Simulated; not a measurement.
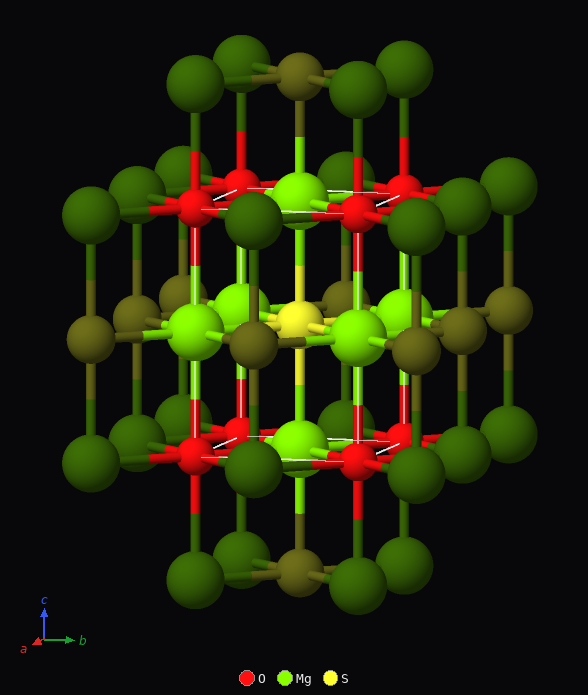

Shown here is a ball-and-stick view of the crystal, taken slightly off an axis. The conventional unit cell is outlined; an atom on or near a face, edge or corner is repeated at each equivalent position. Bonds that leave the box are completed with the atoms at their other ends, in fainter colours.

Mg$_{2}$SO, space group P4/mmm (No. 123), a = 3.408 Å, b = 3.408 Å, c = 5.040 Å, α = 90.00°, β = 90.00°, γ = 90.00°. The cell started as a structure type filled with these elements by a generator (whether the compound takes this form wasn't checked). The cell was then strained or its atoms displaced on purpose. It was run through an electronic-structure code as a DFT input.

This one geometry was computed with an electronic-structure code (DFT, plane waves, PAW) at three levels of theory: PBE, HSE06 and r2SCAN. It was relaxed with r2SCAN and then strained.

Q: Which level gives the highest pressure at this volume, and what does that say about its equilibrium volume?

A: Highest: PBE (-2.5 GPa), which points to the largest equilibrium volume. Lowest, with the smallest volume: HSE06 (-5.1 GPa) and r2SCAN (-4.8 GPa). Levels within 0.5 GPa of each other can't be told apart.

Q: How does the band gap change with the level of theory?

A: PBE: a gap of 2.66 eV, direct; r2SCAN: a gap of 3.43 eV, direct; HSE06: a gap of 3.96 eV, direct.

Q: Collect the results in a table.

A:
| level | cutoff (eV) | k-mesh of the run's cell | gap (eV) | pressure (GPa) |
| --- | --- | --- | --- | --- |
| PBE | 420 | 8×8×6 | 2.66 | -2.5 |
| HSE06 | 420 | 6×6×4 | 3.96 | -5.1 |
| r2SCAN | 500 | 8×8×6 | 3.43 | -4.8 |

Gaps are taken on the k-mesh, the band path or extra points of each run.

Wall times with 4 atoms in the input: PBE single point, 0.72 s; r2SCAN single point, 1.5 s; HSE06 single point, 17 s. They ran on 4 threads of Intel Xeon 6975P-C (Granite Rapids). Launch command: `dft run input.yaml --threads 4 --pin off --max-ram 3686MiB --backend cpu --events-out ev --progress --plain --runs-dir out`. This isn't a like-for-like benchmark. The hosts were shared, so the times are rough. The program was a development build.
